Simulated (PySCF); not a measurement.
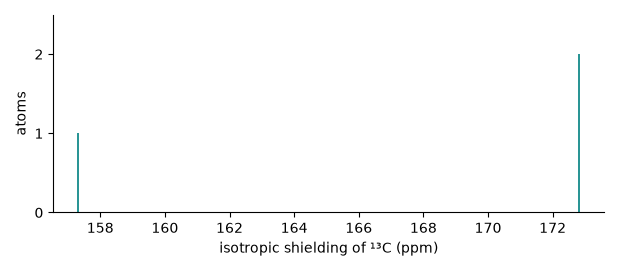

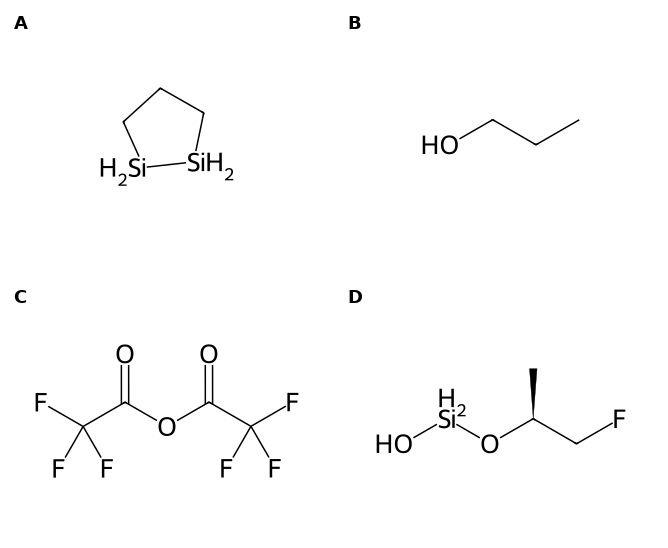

The sticks are computed shieldings of one of the molecules, for one fixed geometry (PBE0-D3(BJ)/def2-SVP) with near-equal lines merged to their mean. Low shielding means a high chemical shift. Method: GIAO PBE0/pcSseg-1 NMR shielding, non-relativistic, IEF-PCM chloroform (PySCF 2.14.0).

Which molecule gives this pattern?

A, `C1C[SiH2][SiH2]C1`. Its 3 C atoms give lines at 157.3, 172.8 (2 atoms) ppm.

Time and hardware: 4 timed runs behind this (PBE0/pcSseg-1 NMR shielding) took 4.6 to 40 s of wall time each, on one thread of various AMD EPYC and Intel Xeon processors. Shared hosts.
